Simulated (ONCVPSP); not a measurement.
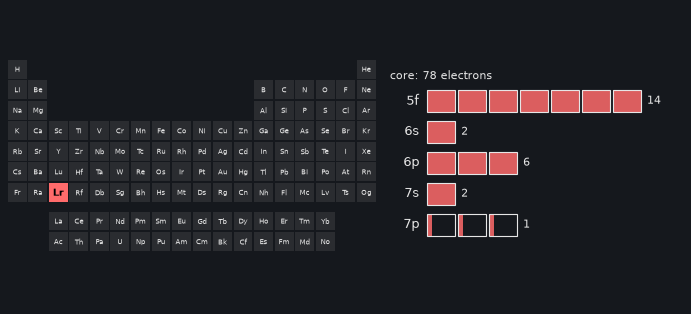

Fig. 1: Left, the place of lawrencium in the periodic table; right, the valence shells of the reference configuration: a box for each of the 2l + 1 orbitals, shaded by the share of the shell that is filled, with the electron count at the right.

Pseudopotential generation, with input and output: Lr

System: lawrencium (Lr, Z = 103), core [Xe] 4f14 5d10, reference valence 5f14 6s2 6p6 7s2 7p1, valence charge 25.
Method: ONCV potential, PBE, scalar-relativistic, made with ONCVPSP 4.0.1.

Input:
```
# ATOM AND REFERENCE CONFIGURATION
# atsym  z   nc   nv     iexc    psfile
  Lr 103.00   13    5        4      upf
#
#   n    l    f
    1    0    2.00
    2    0    2.00
    2    1    6.00
    3    0    2.00
    3    1    6.00
    3    2   10.00
    4    0    2.00
    4    1    6.00
    4    2   10.00
    4    3   14.00
    5    0    2.00
    5    1    6.00
    5    2   10.00
    5    3   14.00
    6    0    2.00
    6    1    6.00
    7    0    2.00
    7    1    1.00
#
# PSEUDOPOTENTIAL AND OPTIMIZATION
# lmax
    3
#
#   l,   rc,      ep,       ncon, nbas, qcut
    0    1.75    0.00    4    7    6.80
    1    2.55    0.00    3    7    5.80
    2    2.05    0.32    4    8    5.50
    3    0.85    0.00    5    9   14.60
#
# LOCAL POTENTIAL
# lloc, lpopt,  rc(5),   dvloc0
    4    4    0.65    4.00
#
# VANDERBILT-KLEINMAN-BYLANDER PROJECTORs
# l, nproj, debl
    0    2    3.80
    1    2    0.90
    2    2    1.30
    3    2    0.90
#
# MODEL CORE CHARGE
# icmod, fcfact, rcfact
    0    0.00    0.00
#
# LOG DERIVATIVE ANALYSIS
# epsh1, epsh2, depsh
   -4.00    5.00    0.02
#
# OUTPUT GRID
# rlmax, drl
    6.00    0.01
#
# TEST CONFIGURATIONS
# ncnf
    4
# nvcnf
#   n    l    f
    5
    5    3   14.00
    6    0    2.00
    6    1    6.00
    7    0    2.00
    7    1    0.00
#
    5
    5    3   14.00
    6    0    2.00
    6    1    6.00
    7    0    1.00
    7    1    0.00
#
    5
    5    3   14.00
    6    0    2.00
    6    1    6.00
    7    0    0.00
    7    1    0.00
#
    5
    5    3   14.00
    6    0    1.00
    6    1    6.00
    7    0    2.00
    7    1    1.00
#
```

Hardware: 1 CPU thread, shared host.

Run as:
```bash
oncvpsp.x < Lr.dat > Lr.out
```

Log (extracts):
```
ONCVPSP  (Optimized Norm-Conservinng Vanderbilt PSeudopotential)
scalar-relativistic version 4.0.1

#   n    l    f        energy (Ha)
    1    0    2.00    -5.6723875E+03
    2    0    2.00    -1.1099231E+03
    2    1    6.00    -8.7571015E+02
    3    0    2.00    -2.8994728E+02
    3    1    6.00    -2.2664763E+02
    3    2   10.00    -1.8188129E+02
    4    0    2.00    -7.8590123E+01
    4    1    6.00    -5.8061415E+01
    4    2   10.00    -4.0997202E+01
    4    3   14.00    -2.4077806E+01
    5    0    2.00    -1.8458551E+01
    5    1    6.00    -1.1829084E+01
    5    2   10.00    -5.9020138E+00
    5    3   14.00    -5.2644101E-01
    6    0    2.00    -2.7081668E+00
    6    1    6.00    -1.1888417E+00
    7    0    2.00    -2.4160307E-01
    7    1    1.00    -6.9710173E-02

Reference configufation results
  iterations    35
  all-electron total energy (Ha)   -3.75492102D+04

Begin loop to  construct optimized pseudo wave functions
and semi-local pseudopoentials for all angular momenta

Calculating optimized projector #   1

 for l=   0

    Fraction of norm inside rc  0.927504
    Optimizing pswf for qcut=   6.80 a_B^-1,  ecut=  23.09 Ha
    Residual kinetic energy error=  1.64D-05 Ha

    Energy error per electron        Cutoff
         Ha          eV             Ha
         0.01000     0.27211       14.45
         0.00100     0.02721       18.18
         0.00010     0.00272       20.89
         0.00001     0.00027       27.65

Calculating optimized projector #   2

 for l=   0

    Fraction of norm inside rc  0.053287
    Optimizing pswf for qcut=   6.80 a_B^-1,  ecut=  23.09 Ha
    Residual kinetic energy error=  1.39D-05 Ha

    Energy error per electron        Cutoff
         Ha          eV             Ha
         0.01000     0.27211       11.97
         0.00100     0.02721       16.83
         0.00010     0.00272       20.37
         0.00001     0.00027       24.17

Calculating optimized projector #   1

 for l=   1

    Fraction of norm inside rc  0.961598
    Optimizing pswf for qcut=   5.79 a_B^-1,  ecut=  16.79 Ha
    Residual kinetic energy error=  2.28D-08 Ha

    Energy error per electron        Cutoff
         Ha          eV             Ha
         0.01000     0.27211        6.08
         0.00100     0.02721        7.96
         0.00010     0.00272        9.49
         0.00001     0.00027       10.79

Calculating optimized projector #   2

 for l=   1

    Fraction of norm inside rc  0.044367
    Optimizing pswf for qcut=   5.79 a_B^-1,  ecut=  16.79 Ha
    Residual kinetic energy error=  1.86D-08 Ha

    Energy error per electron        Cutoff
         Ha          eV             Ha
         0.01000     0.27211        3.85
         0.00100     0.02721        5.85
         0.00010     0.00272        7.39
         0.00001     0.00027        9.12

WARNING wellstate: moderately localized bound state found for n= 6 l=  2
WARNING scattering state with energy  0.05000000
WARNING will be used for the first projector

   Wellstate for l =  2  n =  7
     eigenvalue =   0.0500
     asymptotic potential =   0.5500
     half-point radius = 21.7823

   Wellstate for l =  2  n =  7
     eigenvalue =   1.3500
     asymptotic potential =   1.8500
     half-point radius =  3.2758

Calculating optimized projector #   1

 for l=   2

    Fraction of norm inside rc  0.041610
    Optimizing pswf for qcut=   5.50 a_B^-1,  ecut=  15.11 Ha
    Residual kinetic energy error=  2.15D-06 Ha

    Energy error per electron        Cutoff
         Ha          eV             Ha
         0.01000     0.27211        3.44
         0.00100     0.02721        5.73
         0.00010     0.00272        7.53
         0.00001     0.00027        9.77

Calculating optimized projector #   2

 for l=   2

    Fraction of norm inside rc  0.245618
    Optimizing pswf for qcut=   5.50 a_B^-1,  ecut=  15.11 Ha
    Residual kinetic energy error=  8.62D-05 Ha

    Energy error per electron        Cutoff
         Ha          eV             Ha
         0.01000     0.27211        6.43
         0.00100     0.02721        8.09
         0.00010     0.00272       14.20
         0.00001     0.00027       33.72

   Wellstate for l =  3  n =  6
     eigenvalue =   0.3736
     asymptotic potential =   0.8736
     half-point radius =  7.1306

Calculating optimized projector #   1

 for l=   3

    Fraction of norm inside rc  0.439966
    Optimizing pswf for qcut=  14.62 a_B^-1,  ecut= 106.82 Ha
    Residual kinetic energy error=  1.91D-03 Ha

    Energy error per electron        Cutoff
         Ha          eV             Ha
         0.01000     0.27211       90.67
         0.00100     0.02721      122.11
         0.00010     0.00272      408.92
         0.00001     0.00027      468.71

Calculating optimized projector #   2

 for l=   3

    Fraction of norm inside rc  0.008538
    Optimizing pswf for qcut=  14.62 a_B^-1,  ecut= 106.82 Ha
    Residual kinetic energy error=  4.87D-05 Ha

    Energy error per electron        Cutoff
         Ha          eV             Ha
         0.01000     0.27211       49.98
         0.00100     0.02721       77.37
         0.00010     0.00272      100.74
         0.00001     0.00027      124.08

Construct Vanderbilt / Kleinmman-Bylander projectors

B matrix Hermiticity error, ll=   0
   1   2    3.6558E-04

  Orthonormal projector coefficients  2.6704E+01  2.3180E+00

B matrix Hermiticity error, ll=   1
   1   2    7.4699E-05

  Orthonormal projector coefficients  1.8638E+01  6.7677E-01

B matrix Hermiticity error, ll=   2
   1   2   -4.9496E-05

  Orthonormal projector coefficients  1.1541E+01  6.5766E-01

B matrix Hermiticity error, ll=   3
   1   2    8.7004E-05

  Orthonormal projector coefficients  1.8062E+02  3.3134E+00

Pseudoatom total energy -228.539877

Diagnostic tests using Vanderbilt-Kleinman-Bylander pseudopotentials
  1 or more projectors used as specified by nproj input data

   l    rcore       rmatch      e in        delta e   norm test  slope test

   0   1.7507073   1.8038626  -2.7081668   0.0000016   1.0002266   1.0002219
   0   1.7507073   1.8038626  -0.2416031   0.0000047   1.0000521   1.0000438

   1   2.5520332   2.6295185  -1.1888417   0.0000004   1.0001395   1.0001364
   1   2.5520332   2.6295185  -0.0697102   0.0000012   1.0000274   1.0000155

   2   2.0575908   2.1200638   0.0500000   0.0000043   1.0001322   1.0001322
   2   2.0575908   2.1200638   1.3500000   0.0000031   1.0002567   1.0002567

   3   0.8539960   0.8799252  -0.5264410   0.0004137   1.0004021   1.0004549
   3   0.8539960   0.8799252   0.3735590   0.0004465   1.0007821   1.0007821

 Testing for bound ghosts
   n   l    E NL Schr. Eq   E Basis Diag.   E Cutoff

       0                      -25.814353     62.09  WARNING - GHOST(-)
   1   0       -2.708165       -2.708022     62.09
   2   0       -0.241598       -0.190307     62.09

       1                      -11.762182     34.52  WARNING - GHOST(-)
   2   1       -1.188841       -1.188689     34.52
   3   1       -0.069709       -0.039488     34.52

       2                       -3.608375     81.24  WARNING - GHOST(-)
   3   2       -0.108486       -0.096132     81.24

   4   3       -0.526027       -0.497377    675.46

 Testing for highly-localized positive-energy ghosts
       l    <radius>/rc     E Basis Diag.   E Cutoff

       0        0.840360        7.392047     62.09  WARNING - GHOST(+)

       3        0.536859      525.586537    675.46  WARNING - GHOST(+)

Test configuration 0

   n   l     f        eae           eps        diff
   1   0  2.0000-5672.38750941
   2   0  2.0000-1109.92313423
   2   1  6.0000 -875.71015353
   3   0  2.0000 -289.94727686
   3   1  6.0000 -226.64762712
   3   2 10.0000 -181.88128770
   4   0  2.0000  -78.59012252
   4   1  6.0000  -58.06141515
   4   2 10.0000  -40.99720241
   4   3 14.0000  -24.07780618
   5   0  2.0000  -18.45855147
   5   1  6.0000  -11.82908382
   5   2 10.0000   -5.90201384
   5   3 14.0000   -0.52644101   -0.52602731    4.14D-04
   6   0  2.0000   -2.70816680   -2.70816521    1.59D-06
   6   1  6.0000   -1.18884168   -1.18884131    3.66D-07
   7   0  2.0000   -0.24160307   -0.24159833    4.74D-06
   7   1  1.0000   -0.06971017   -0.06970894    1.23D-06

    Total energies and differences
      AE_ref= -3.75492102D+04  AE_tst= -3.75492102D+04  dif=  0.00D+00
      PS_ref= -2.28539877D+02  PS_tst= -2.28539877D+02  dif= -3.47D-12
      PSP excitation error=  3.47D-12

Test configuration 1

   n   l     f        eae           eps        diff
   1   0  2.0000-5672.58641184
   2   0  2.0000-1110.12178138
   2   1  6.0000 -875.90882042
   3   0  2.0000 -290.14566293
   3   1  6.0000 -226.84601072
   3   2 10.0000 -182.07967382
   4   0  2.0000  -78.78845316
   4   1  6.0000  -58.25974410
   4   2 10.0000  -41.19552645
   4   3 14.0000  -24.27611388
   5   0  2.0000  -18.65679554
   5   1  6.0000  -12.02734663
   5   2 10.0000   -6.10029935
   5   3 14.0000   -0.72457703   -0.72431715    2.60D-04
   6   0  2.0000   -2.90618381   -2.90628148   -9.77D-05
   6   1  6.0000   -1.38665438   -1.38676489   -1.11D-04
   7   0  2.0000   -0.42159427   -0.42158777    6.50D-06

    Total energies and differences
      AE_ref= -3.75492102D+04  AE_tst= -3.75490682D+04  dif=  1.42D-01
      PS_ref= -2.28539877D+02  PS_tst= -2.28397865D+02  dif=  1.42D-01
      PSP excitation error= -9.13D-05

Test configuration 2

   n   l     f        eae           eps        diff
   1   0  2.0000-5672.90160375
   2   0  2.0000-1110.43569129
   2   1  6.0000 -876.22270992
   3   0  2.0000 -290.45856294
   3   1  6.0000 -227.15889048
   3   2 10.0000 -182.39257291
   4   0  2.0000  -79.10138685
   4   1  6.0000  -58.57267608
   4   2 10.0000  -41.50843688
   4   3 14.0000  -24.58893399
   5   0  2.0000  -18.96960566
   5   1  6.0000  -12.34027405
   5   2 10.0000   -6.41337416
   5   3 14.0000   -1.03717700   -1.03684977    3.27D-04
   6   0  2.0000   -3.21968246   -3.21968761   -5.15D-06
   6   1  6.0000   -1.69676038   -1.69669750    6.29D-05
   7   0  1.0000   -0.67168707   -0.67161467    7.24D-05

    Total energies and differences
      AE_ref= -3.75492102D+04  AE_tst= -3.75485237D+04  dif=  6.86D-01
      PS_ref= -2.28539877D+02  PS_tst= -2.27853026D+02  dif=  6.87D-01
      PSP excitation error= -3.97D-04

Test configuration 3

psatom: WARNING lschvkbb convergence error n,l,iter=   3   1   4
ea(ii),et,emin,emax -7.512229E-02 -8.263451E-02 -8.263451E-02 -8.263451E-02
run_config: WARNING for fully non-local PS atom, stg. 1
 WARNING no output for configuration 4

Test configuration 4

   n   l     f        eae           eps        diff
   1   0  2.0000-5672.91779254
   2   0  2.0000-1110.43805809
   2   1  6.0000 -876.22488793
   3   0  2.0000 -290.45079108
   3   1  6.0000 -227.15098885
   3   2 10.0000 -182.38473529
   4   0  2.0000  -79.09528747
   4   1  6.0000  -58.56677798
   4   2 10.0000  -41.50236763
   4   3 14.0000  -24.58180080
   5   0  2.0000  -18.96392346
   5   1  6.0000  -12.33593657
   5   2 10.0000   -6.40862113
   5   3 14.0000   -1.01486594   -1.01375363    1.11D-03
   6   0  1.0000   -3.18487948   -3.18409896    7.81D-04
   6   1  6.0000   -1.62465417   -1.62723222   -2.58D-03
   7   0  2.0000   -0.51721133   -0.51709051    1.21D-04
   7   1  1.0000   -0.27476131   -0.27490916   -1.48D-04

    Total energies and differences
      AE_ref= -3.75492102D+04  AE_tst= -3.75462730D+04  dif=  2.94D+00
      PS_ref= -2.28539877D+02  PS_tst= -2.25599153D+02  dif=  2.94D+00
      PSP excitation error= -3.53D-03
```

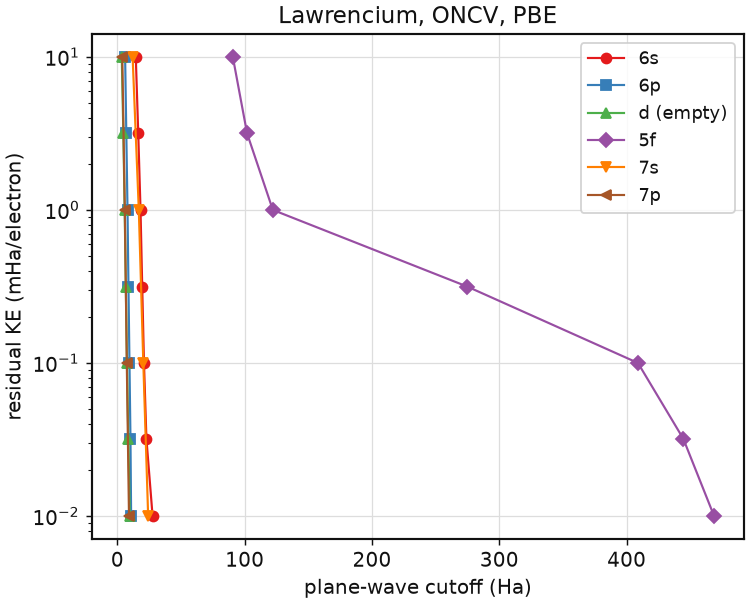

Fig. 2: Residual kinetic energy of the pseudo-waves (the first of each channel, and further valence shells) beyond the plane-wave cutoff, as the generator prints it.

- Hardest wave at 1 mHa per electron: 5f, with rc = 0.85 bohr and qcut = 14.6 1/bohr. The optimisation minimises, but can't always remove, the kinetic energy above qcut²/2 = 106.6 Ha, and a larger rc would as a rule soften the wave at some cost in transferability.
- Cutoffs for 1 mHa per electron: 5f: 122 Ha; 6s: 18 Ha; 7s: 17 Ha; 6p: 8.0 Ha; 7p: 5.8 Ha; d (empty): 5.7 Ha.
- Cutoffs for the occupied states: 122 Ha for 1 mHa and 409 Ha for 0.1 mHa per electron. The first is set by 5f. The potential isn't sound: its ghost test gives GHOST(-) flagged for s at -702.4 eV, p at -320.1 eV, d at -98.2 eV; GHOST(+) flagged for s at 201.1 eV (flags above 300 eV left out).

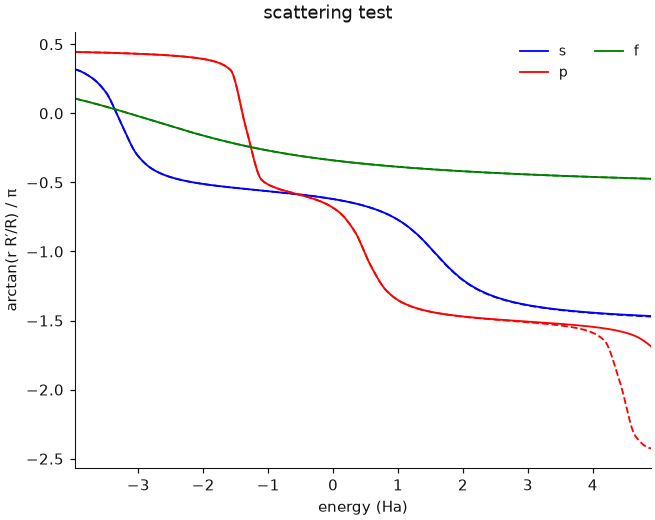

Fig. 3: Unwrapped phase arctan(r R′/R) in units of π against energy, all-electron (solid) and pseudo (dashed); the pseudo phase is matched to the all-electron one at the reference energy. Here R(r) is the radial function. Not drawn: d: not judged, the stored energies step over a narrow level.

- Poles, where the radial function vanishes at the test radius: s: all-electron at -2.2 Ha, pseudo at -2.2 Ha; p: all-electron at -1.1 and 2.8 Ha, pseudo at -1.1 and 2.7 Ha; f: all-electron at no energy in the range, pseudo at no energy in the range.
- Range over which the phases agree within 0.05 rad: s: over the whole range drawn; p: up to about 3.6 Ha; f: over the whole range drawn.

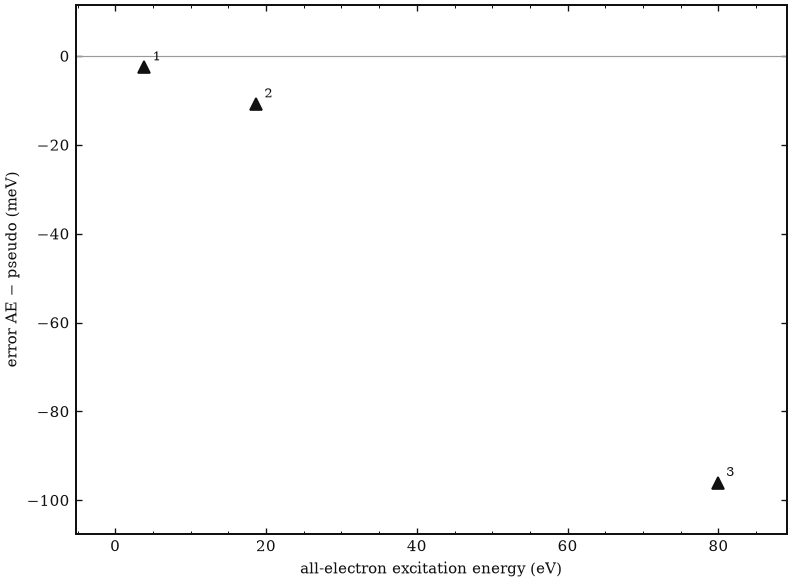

Fig. 4: Errors, all-electron minus pseudo, of the energies of valence configurations relative to the unpolarised reference 5f14 6s2 6p6 7s2 7p1. Points: 1 = 5f14 6s2 6p6 7s2 7p0; 2 = 5f14 6s2 6p6 7s1 7p0; 3 = 5f14 6s1 6p6 7s2 7p1. Not all tests gave a result: 1 of 4 tests not solved.

- Worst configuration: 5f14 6s1 6p6 7s2 7p1 (charge +1): the error is -96 meV on an all-electron energy of +79.93 eV relative to the reference, or 0.12 %.
- Configurations within 10 meV and within 50 meV: 1 and 2 of 3.
- Errors in meV: 5f14 6s2 6p6 7s2 7p0: -2.5; 5f14 6s2 6p6 7s1 7p0: -11; 5f14 6s1 6p6 7s2 7p1: -96.

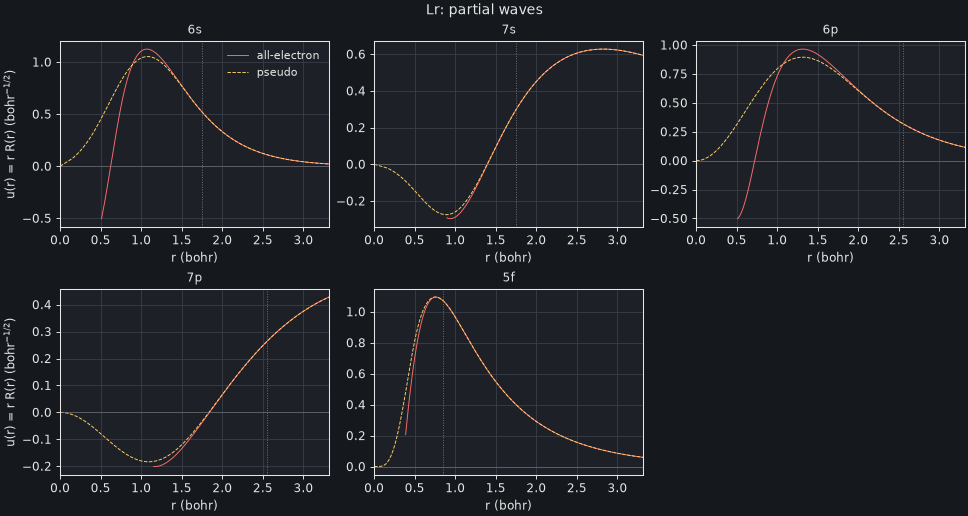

Fig. 5: Partial waves u(r) = r R(r), all-electron (solid) and pseudo (dashed). Dotted lines mark the matching radii. The innermost oscillations of some all-electron curves aren't drawn. Pseudo-waves: 6s has no node; 7s has a node at about 1.4 bohr; 6p has no node; 7p has a node at about 1.8 bohr; 5f has no node. A node in 7s and 7p is expected, since a lower shell of the same l is also in the valence and the two must stay orthogonal.

Summary:

- outcome: generated, with a ghost state
- cutoffs needed: 122 Ha and 409 Ha (the cutoffs at which the residual kinetic energy of the hardest occupied pseudo-wave falls to 1 and 0.1 mHa per electron)
- ghost test: GHOST(-) flagged for s at -702.4 eV, p at -320.1 eV, d at -98.2 eV; GHOST(+) flagged for s at 201.1 eV (flags above 300 eV left out)
- configuration tests: 1 of 4 tests not solved
- largest excitation error among the tests solved: -96 meV (all-electron minus pseudo) for 5f14 6s1 6p6 7s2 7p1
- range over which the phases arctan(r R′/R) at the test radius agree within 0.05 rad (a looser test near the poles than one of phase shifts): s: over the whole range computed; p: up to about 3.6 Ha; f: over the whole range computed; d: not judged, the stored energies step over a narrow level
- wall time: 6.3 s

Notes:

The potential has a bound ghost state, so it can't be used as it stands. Warnings of the program, in the generation or the tests: wellstate: moderately localized bound state found for n= 6 l= 2; psatom: WARNING lschvkbb convergence error n,l,iter= 3 1 4.
